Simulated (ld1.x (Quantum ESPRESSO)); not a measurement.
# A PAW potential for Co, from input to tests

Task: generate the file, and judge it by its errors in other configurations, its logarithmic derivatives, its ghosts and its cutoff.

The numbers are computed with ld1.x (Quantum ESPRESSO) 7.5 (PW91, scalar-relativistic, spin-unpolarised reference atom).

### Step 1. The atom and the settings

Typed settings, in words:

* element: cobalt (Co, Z = 27)
* type: PAW
* frozen core: [Ne]
* valence charge: 17
* reference configuration: 3s2 3p6 3d7 4s2 4p0
* partial waves: 3s (bound): rcut 1.20, rcutus 1.45 bohr; 4s (bound): rcut 1.20, rcutus 1.45 bohr; 3p (bound): rcut 1.15, rcutus 1.30 bohr; 4p (bound, empty): rcut 1.15, rcutus 1.30 bohr; 3d (bound): rcut 1.35, rcutus 1.60 bohr; 3d channel at 3.95 Ry: rcut 1.35, rcutus 1.60 bohr
* local potential: all-electron potential smoothed inside 1.00 bohr (lloc = -1)
* core correction: Bessel-smoothed model core, default radius (core density twice the valence density)
* augmentation charge: BESSEL, radius 1.05 bohr

The nodes and maxima of the atom's own shells, from an earlier all-electron run, set the scale for the radii.

All-electron outer shells of the reference configuration (PW91, scalar-relativistic, ld1.x):

```csv
shell,level (eV),outermost node (bohr),outermost maximum (bohr)
2s,-899.21,0.08,0.21
2p,-770.32,–,0.17
3s,-102.40,0.31,0.66
3p,-65.69,0.28,0.68
3d,-8.28,–,0.66
4s,-5.53,0.96,2.32
4p,-1.33,1.05,3.25
```

### Step 2. Generation

Input file Co.in:

```
 &input
   title='Co', zed=27., rel=1, dft='PW91', iswitch=3,
   config='[Ar] 3d7 4s2 4p0',
   nld=3, rlderiv=1.75, eminld=-10.0, emaxld=5.0, deld=0.04
 /
 &inputp
   pseudotype=3, lpaw=.true., tm=.true., lloc=-1, rcloc=1.00,
   nlcc=.true., new_core_ps=.true.,
   which_augfun='BESSEL', rmatch_augfun=1.05,
   file_pseudopw='Co.UPF', file_wfcaegen='ae.wfc', file_wfcncgen='nc.wfc', file_beta='beta', file_chi='chi', file_wfcusgen='us.wfc'
 /
6
3S  1  0   2.00   0.00  1.20  1.45  0.0
4S  2  0   2.00   0.00  1.20  1.45  0.0
3P  2  1   6.00   0.00  1.15  1.30  0.0
4P  3  1   0.00   0.00  1.15  1.30  0.0
3D  3  2   7.00   0.00  1.35  1.60  0.0
3D  3  2   0.00   3.95  1.35  1.60  0.0
 &test
   configts(1)='3s2 3p6 3d7 4s2 4p0'
 /
```

The run is started by

```console
$ ld1.x < Co.in > Co.out
```

The output, Co.out (without the banner and most projector matrices):

```text
     Program LD1 v.7.5
     --------------------------- All-electron run ----------------------------

     Co
     scalar relativistic calculation

     atomic number is 27.00
     dft =PW91   lsd =0 sic =0 latt =0  beta=0.20 tr2=1.0E-14
     Exchange-correlation= PW91
                           (   1   4   2   2   0   0   0)
     mesh =1193 r(mesh) =  99.89935 a.u. xmin = -7.00 dx = 0.01250
     1 Ry =  13.60569312 eV, c = 137.03599908

     n l     nl                  e(Ry)          e(Ha)          e(eV)
     1 0     1S 1( 2.00)      -558.2085      -279.1042     -7594.8129
     2 0     2S 1( 2.00)       -66.0906       -33.0453      -899.2079
     2 1     2P 1( 6.00)       -56.6178       -28.3089      -770.3240
     3 0     3S 1( 2.00)        -7.5265        -3.7633      -102.4035
     3 1     3P 1( 6.00)        -4.8278        -2.4139       -65.6850
     3 2     3D 1( 7.00)        -0.6087        -0.3043        -8.2815
     4 0     4S 1( 2.00)        -0.4063        -0.2032        -5.5286
     4 1     4P 1( 0.00)        -0.0976        -0.0488        -1.3282

     final scf error:  3.1E-15 reached in  27 iterations

     Etot =   -2787.019949 Ry,   -1393.509975 Ha,  -37919.338160 eV

     Ekin =    2822.943458 Ry,    1411.471729 Ha,   38408.102387 eV
     Encl =   -6675.723738 Ry,   -3337.861869 Ha,  -90827.848552 eV
     Eh   =    1185.130675 Ry,     592.565337 Ha,   16124.524274 eV
     Exc  =    -119.370344 Ry,     -59.685172 Ha,   -1624.116270 eV

     normalization and overlap integrals

     s(1S/1S) =  1.000000  <r> =   0.0562  <r2> =    0.0042  r(max) =   0.0366
     s(2S/2S) =  1.000000  <r> =   0.2555  <r2> =    0.0771  r(max) =   0.2131
     s(2P/2P) =  1.000000  <r> =   0.2249  <r2> =    0.0621  r(max) =   0.1723
     s(3S/3S) =  1.000000  <r> =   0.7736  <r2> =    0.6914  r(max) =   0.6648
     s(3P/3P) =  1.000000  <r> =   0.8159  <r2> =    0.7863  r(max) =   0.6816
     s(3D/3D) =  1.000000  <r> =   1.0707  <r2> =    1.5551  r(max) =   0.6648
     s(4S/4S) =  1.000000  <r> =   2.8873  <r2> =    9.7549  r(max) =   2.3202
     s(4P/4P) =  1.000000  <r> =   4.4301  <r2> =   23.7283  r(max) =   3.2517

     ------------------------ End of All-electron run ------------------------

     --------------------- Generating PAW atomic setup --------------------

      Generating local potential from pseudized AE potential:
      Matching radius rcloc =   1.0000

      Local pseudo, rcloc= 1.004 Estimated cut-off energy=    24.61 Ry

      Computing core charge for nlcc:

       r > 0.37 : true rho core
      Core charge pseudized with two Bessel functions
      Integrated core pseudo-charge :   7.21
      Wfc-us  3S rcutus= 1.461  Estimated cut-off energy=    26.13 Ry
      Wfc-us  4S rcutus= 1.461  Estimated cut-off energy=    53.96 Ry
      Wfc-us  3P rcutus= 1.289  Estimated cut-off energy=    50.33 Ry
      Wfc-us  4P rcutus= 1.289  Estimated cut-off energy=    92.77 Ry
      Wfc-us  3D rcutus= 1.615  Estimated cut-off energy=    44.76 Ry
      Wfc-us  3D rcutus= 1.615  Estimated cut-off energy=    40.03 Ry

     Required augmentation: BESSEL   radius:    1.050000
     Suggested rho cutoff for augmentation:  89.09 Ry

     Estimated PAW energy = -376.842518 Ryd

     The PAW screened D coefficients
     5.12080     5.92008     0.00000     0.00000     0.00000     0.00000
     5.92008     3.51755     0.00000     0.00000     0.00000     0.00000
     0.00000     0.00000    -0.95559     0.38455     0.00000     0.00000
     0.00000     0.00000     0.38455     0.05137     0.00000     0.00000
     0.00000     0.00000     0.00000     0.00000    -1.11609     0.11261
     0.00000     0.00000     0.00000     0.00000     0.11261     0.78588

     The PAW descreened D coefficients (US)
     6.83171     0.43215     0.00000     0.00000     0.00000     0.00000
     0.43215    -0.78552     0.00000     0.00000     0.00000     0.00000
     0.00000     0.00000     4.25582    -0.21118     0.00000     0.00000
     0.00000     0.00000    -0.21118    -0.37914     0.00000     0.00000
     0.00000     0.00000     0.00000     0.00000    10.55647     6.88622
     0.00000     0.00000     0.00000     0.00000     6.88622     3.69847

     ------------------- End of pseudopotential generation -------------------

     [... the all-electron block is printed once more ...]


     Computing logarithmic derivative in   1.75143
     Computing logarithmic derivative in   1.75143
     Computing the partial wave expansion
     R is outside the sphere for l=    0 j= 0.00
     R is outside the sphere for l=    0 j= 0.00
     R is outside the sphere for l=    1 j= 0.00
     R is outside the sphere for l=    1 j= 0.00
     R is outside the sphere for l=    2 j= 0.00
     R is outside the sphere for l=    2 j= 0.00

     ---------------------- Testing the pseudopotential ----------------------

     Co
     scalar relativistic calculation

     atomic number is 27.00   valence charge is 17.00
     dft = SLA  PW   GGX  GGC   lsd =0 sic =0 latt =0  beta=0.20 tr2=1.0E-14
     mesh =1193 r(mesh) =  99.89935 xmin = -7.00 dx = 0.01250

     n l     nl             e AE (Ry)        e PS (Ry)    De AE-PS (Ry)
     1 0     3S   1( 2.00)       -7.52652       -7.52648       -0.00004
     2 1     3P   1( 6.00)       -4.82776       -4.82772       -0.00004
     3 2     3D   1( 7.00)       -0.60868       -0.60864       -0.00004
     2 0     4S   1( 2.00)       -0.40634       -0.40634       -0.00000
     3 1     4P   1( 0.00)       -0.09762       -0.09761       -0.00001

     eps = 5.6E-15  iter =  7

     Etot =   -2787.019949 Ry,   -1393.509975 Ha,  -37919.338160 eV
     Etotps =  -376.842406 Ry,    -188.421203 Ha,   -5127.202127 eV

     Ekin =     328.006595 Ry,     164.003298 Ha,    4462.757080 eV
     Encl =    -836.762988 Ry,    -418.381494 Ha,  -11384.740430 eV
     Ehrt =     251.284477 Ry,     125.642238 Ha,    3418.899475 eV
     Ecxc =    -119.370490 Ry,     -59.685245 Ha,   -1624.118253 eV
     (Ecc =     -38.866018 Ry,     -19.433009 Ha,    -528.799108 eV)

     ---------------------- End of pseudopotential test ----------------------
```

It took 1.7 s on 1 thread, shared host. (Generation and the later configuration tests together.)

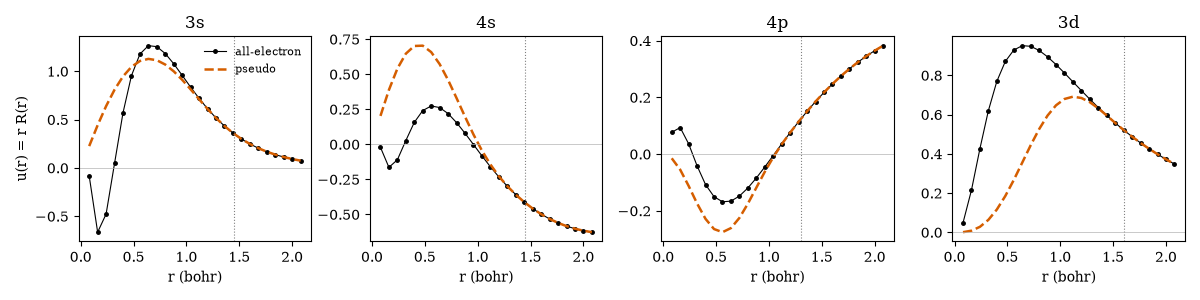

Bound waves of the atom and their pseudo partners (3s, 4s, 4p, 3d), with the matching radii dotted. The curves join 26 sampled radii, too few to resolve the innermost nodes.

### Step 3. Configuration tests

Input file Co.test.in:

```
 &input
   title='Co', zed=27., rel=1, dft='PW91', iswitch=2,
   config='[Ar] 3d7 4s2 4p0'
 /
 &test
   file_pseudo='Co.UPF', nconf=8,
   configts(1)='3s2 3p6 3d7 4s2 4p0',
   configts(2)='3s2 3p6 3d7 4s1 4p0',
   configts(3)='3s2 3p6 3d7 4s0 4p0',
   configts(4)='3s2 3p6 3d6 4s0 4p0',
   configts(5)='3s2 3p6 3d7 4s1.5 4p0',
   configts(6)='3s2 3p6 3d8 4s0 4p0',
   configts(7)='3s2 3p6 3d7.5 4s1.5 4p0',
   configts(8)='3s2 3p6 3d7 4s1 4p1'
 /
```

The run is started by

```console
$ ld1.x < Co.test.in > Co.test.out
```

Co.test.out, the pseudopotential blocks:

```text
     ---------------------- Testing the pseudopotential ----------------------

     Co
     scalar relativistic calculation

     atomic number is 27.00   valence charge is 17.00
     dft =SLA  PW   GGX  GGC   lsd =0 sic =0 latt =0  beta=0.20 tr2=1.0E-14
     mesh =1193 r(mesh) =  99.89935 xmin = -7.00 dx = 0.01250

     n l     nl             e AE (Ry)        e PS (Ry)    De AE-PS (Ry)
     1 0     3S   1( 2.00)       -7.52652       -7.52648       -0.00004
     2 1     3P   1( 6.00)       -4.82776       -4.82772       -0.00004
     3 2     3D   1( 7.00)       -0.60868       -0.60864       -0.00004
     2 0     4S   1( 2.00)       -0.40634       -0.40634       -0.00000
     3 1     4P   1( 0.00)       -0.09762       -0.09761       -0.00001

     eps = 5.6E-15  iter =  7

     Etot =   -2787.019949 Ry,   -1393.509975 Ha,  -37919.338160 eV
     Etotps =  -376.842406 Ry,    -188.421203 Ha,   -5127.202127 eV

     Ekin =     328.006595 Ry,     164.003298 Ha,    4462.757080 eV
     Encl =    -836.762988 Ry,    -418.381494 Ha,  -11384.740430 eV
     Ehrt =     251.284477 Ry,     125.642238 Ha,    3418.899475 eV
     Ecxc =    -119.370490 Ry,     -59.685245 Ha,   -1624.118253 eV
     (Ecc =     -38.866018 Ry,     -19.433009 Ha,    -528.799108 eV)

     ---------------------- End of pseudopotential test ----------------------

     ---------------------- Testing the pseudopotential ----------------------

     Co
     [...]
     n l     nl             e AE (Ry)        e PS (Ry)    De AE-PS (Ry)
     1 0     3S   1( 2.00)       -8.17630       -8.17713        0.00083
     2 1     3P   1( 6.00)       -5.47854       -5.47985        0.00131
     3 2     3D   1( 7.00)       -1.25355       -1.25375        0.00020
     2 0     4S   1( 1.00)       -0.94276       -0.94250       -0.00026
     3 1     4P   1( 0.00)       -0.55308       -0.55314        0.00006

     eps = 7.2E-15  iter = 13

     Etot =   -2786.351444 Ry,   -1393.175722 Ha,  -37910.242684 eV
     Etotps =  -376.173929 Ry,    -188.086964 Ha,   -5118.107034 eV
     dEtot_ae =       0.668505 Ry
     dEtot_ps =       0.668477 Ry,   Delta E=       0.000028 Ry

     [...]
     ---------------------- End of pseudopotential test ----------------------

     ---------------------- Testing the pseudopotential ----------------------

     Co
     [...]
     n l     nl             e AE (Ry)        e PS (Ry)    De AE-PS (Ry)
     1 0     3S   1( 2.00)       -8.93067       -8.93250        0.00183
     2 1     3P   1( 6.00)       -6.23338       -6.23652        0.00314
     3 2     3D   1( 7.00)       -1.99646       -1.99668        0.00022
     2 0     4S   1( 0.00)       -1.54594       -1.54485       -0.00109
     3 1     4P   1( 0.00)       -1.08927       -1.08939        0.00012

     eps = 3.7E-16  iter = 13

     Etot =   -2785.113740 Ry,   -1392.556870 Ha,  -37893.402858 eV
     Etotps =  -374.936734 Ry,    -187.468367 Ha,   -5101.274143 eV
     dEtot_ae =       1.906210 Ry
     dEtot_ps =       1.905672 Ry,   Delta E=       0.000538 Ry

     [...]
     ---------------------- End of pseudopotential test ----------------------

     ---------------------- Testing the pseudopotential ----------------------

     Co
     [...]
     n l     nl             e AE (Ry)        e PS (Ry)    De AE-PS (Ry)
     1 0     3S   1( 2.00)      -10.34784      -10.34821        0.00037
     2 1     3P   1( 6.00)       -7.63316       -7.63411        0.00095
     3 2     3D   1( 6.00)       -3.32813       -3.32794       -0.00019
     2 0     4S   1( 0.00)       -2.39368       -2.39249       -0.00119
     3 1     4P   1( 0.00)       -1.83940       -1.84089        0.00149

     eps = 3.2E-15  iter = 23

     Etot =   -2782.469474 Ry,   -1391.234737 Ha,  -37857.425782 eV
     Etotps =  -372.292335 Ry,    -186.146168 Ha,   -5065.295267 eV
     dEtot_ae =       4.550476 Ry
     dEtot_ps =       4.550070 Ry,   Delta E=       0.000405 Ry

     [...]
     ---------------------- End of pseudopotential test ----------------------

     ---------------------- Testing the pseudopotential ----------------------

     Co
     [...]
     n l     nl             e AE (Ry)        e PS (Ry)    De AE-PS (Ry)
     1 0     3S   1( 2.00)       -7.83688       -7.83724        0.00036
     2 1     3P   1( 6.00)       -5.13863       -5.13919        0.00055
     3 2     3D   1( 7.00)       -0.91726       -0.91735        0.00009
     2 0     4S   1( 1.50)       -0.66561       -0.66553       -0.00008
     3 1     4P   1( 0.00)       -0.31327       -0.31330        0.00003

     eps = 2.5E-15  iter = 14

     Etot =   -2786.752843 Ry,   -1393.376422 Ha,  -37915.703992 eV
     Etotps =  -376.575288 Ry,    -188.287644 Ha,   -5123.567801 eV
     dEtot_ae =       0.267106 Ry
     dEtot_ps =       0.267118 Ry,   Delta E=      -0.000012 Ry

     [...]
     ---------------------- End of pseudopotential test ----------------------

     ---------------------- Testing the pseudopotential ----------------------

     Co
     [...]
     n l     nl             e AE (Ry)        e PS (Ry)    De AE-PS (Ry)
     1 0     3S   1( 2.00)       -7.76328       -7.76568        0.00240
     2 1     3P   1( 6.00)       -5.07698       -5.08081        0.00383
     3 2     3D   1( 8.00)       -0.90577       -0.90610        0.00034
     2 0     4S   1( 0.00)       -0.82434       -0.82351       -0.00083
     3 1     4P   1( 0.00)       -0.47535       -0.47530       -0.00005

     eps = 9.5E-15  iter = 15

     Etot =   -2786.542223 Ry,   -1393.271112 Ha,  -37912.838361 eV
     Etotps =  -376.365566 Ry,    -188.182783 Ha,   -5120.714394 eV
     dEtot_ae =       0.477726 Ry
     dEtot_ps =       0.476840 Ry,   Delta E=       0.000887 Ry

     [...]
     ---------------------- End of pseudopotential test ----------------------

     ---------------------- Testing the pseudopotential ----------------------

     Co
     [...]
     n l     nl             e AE (Ry)        e PS (Ry)    De AE-PS (Ry)
     1 0     3S   1( 2.00)       -7.33561       -7.33673        0.00112
     2 1     3P   1( 6.00)       -4.64233       -4.64396        0.00163
     3 2     3D   1( 7.50)       -0.44971       -0.45008        0.00037
     2 0     4S   1( 1.50)       -0.36354       -0.36339       -0.00016
     3 1     4P   1( 0.00)       -0.07907       -0.07912        0.00006

     eps = 7.7E-15  iter = 18

     Etot =   -2787.091229 Ry,   -1393.545615 Ha,  -37920.307969 eV
     Etotps =  -376.913795 Ry,    -188.456897 Ha,   -5128.173423 eV
     dEtot_ae =      -0.071280 Ry
     dEtot_ps =      -0.071389 Ry,   Delta E=       0.000109 Ry

     [...]
     ---------------------- End of pseudopotential test ----------------------

     ---------------------- Testing the pseudopotential ----------------------

     Co
     [...]
     n l     nl             e AE (Ry)        e PS (Ry)    De AE-PS (Ry)
     1 0     3S   1( 2.00)       -7.66290       -7.66381        0.00090
     2 1     3P   1( 6.00)       -4.96450       -4.96599        0.00148
     3 2     3D   1( 7.00)       -0.74120       -0.74139        0.00019
     2 0     4S   1( 1.00)       -0.49111       -0.49081       -0.00030
     3 1     4P   1( 1.00)       -0.15787       -0.15791        0.00003

     eps = 8.7E-15  iter = 19

     Etot =   -2786.698388 Ry,   -1393.349194 Ha,  -37914.963093 eV
     Etotps =  -376.520963 Ry,    -188.260481 Ha,   -5122.828671 eV
     dEtot_ae =       0.321561 Ry
     dEtot_ps =       0.321443 Ry,   Delta E=       0.000118 Ry

     [...]
     ---------------------- End of pseudopotential test ----------------------
```

Excitation and ionisation energies from 3s2 3p6 3d7 4s2 4p0, with the error of the potential.

```csv
valence configuration,charge,ΔE all-electron (eV),error AE − PS (meV)
3s2 3p6 3d7 4s1 4p0,+1,9.095,+0.4
3s2 3p6 3d7 4s0 4p0,+2,25.935,+7.3
3s2 3p6 3d6 4s0 4p0,+3,61.912,+5.5
3s2 3p6 3d7 4s1.5 4p0,+0.5,3.634,-0.2
3s2 3p6 3d8 4s0 4p0,+1,6.500,+12
3s2 3p6 3d7.5 4s1.5 4p0,0,-0.970,+1.5
3s2 3p6 3d7 4s1 4p1,0,4.375,+1.6
```

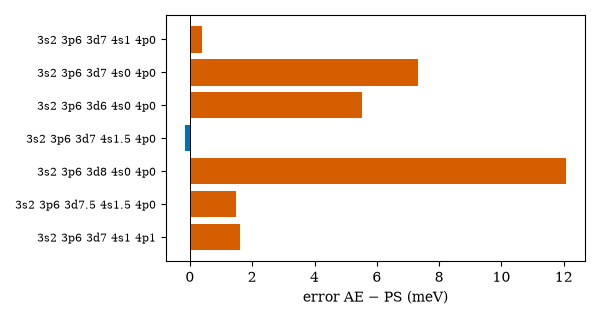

Error of the potential in each test configuration.

### Step 4. Logarithmic derivatives

Taken from the files of the generation run. The phase is arctan(r·u′/u) with u = r·R, unwrapped, with energies in Ry. A pole is an energy at which the radial function vanishes at the test radius. The pseudo phase is shifted by a multiple of π to meet the all-electron one at the reference energy. Levels narrower than the energy grid can be missing from the poles. Left out: s, p, where the overlap operator is not positive , so their phases aren't trusted. The last column is the largest difference on the grid between −1 and +1 Ry.

| channel | radius (bohr) | reference (Ry) | poles AE | poles PS | window around the reference with phases within 0.05 rad (Ry) | largest difference near zero (rad) |
| --- | --- | --- | --- | --- | --- | --- |
| d | 1.75 | -0.61 | 0.02 | 0.02 | the whole range | 0.002 |

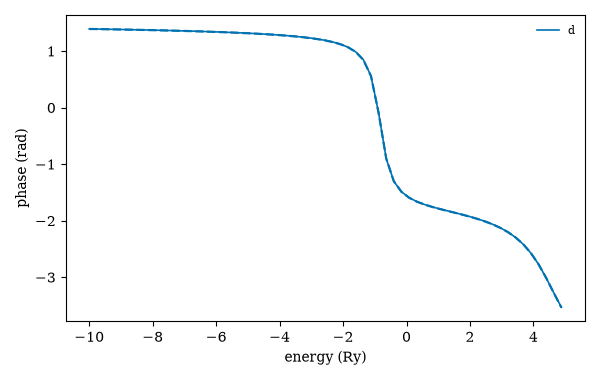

Phases by channel: all-electron solid, pseudo dashed.

### Step 5. Plane-wave convergence, by spherical Bessel functions

A separate test, outside the generator: the pseudo-atom's Hamiltonian at the reference potential is diagonalised in spherical Bessel functions j_l(qr) that vanish at 20 bohr, with q² up to the cutoff.

No cutoffs are read. The overlap operator is not positive in s, p (lowest eigenvalue -1.025), so the test is not defined there. The ghost test is not conclusive.

### Step 6. What came out

```
                                                quantity                             value
                                                 cutoffs                    not determined
                                            bound ghosts                    not determined
                            largest test error (AE − PS)  +12 meV, for 3s2 3p6 3d8 4s0 4p0
largest phase difference near zero energy, channels read                         0.002 rad
         lowest eigenvalue of the overlap (Bessel basis)                        -1.025 (p)
```

The overlap operator is not positive definite in s, p, so a plane-wave run would break down once the basis is large enough. The worst unpolarised test, 3s2 3p6 3d8 4s0 4p0, is off by 12 meV on 6.5 eV; by total energies transferability rates as good. No cutoffs are read. Ghosts could not be judged. Near zero energy the phases of the channels with partial waves that could be evaluated agree within 0.002 rad. All of this concerns the isolated atom, not yet a solid.
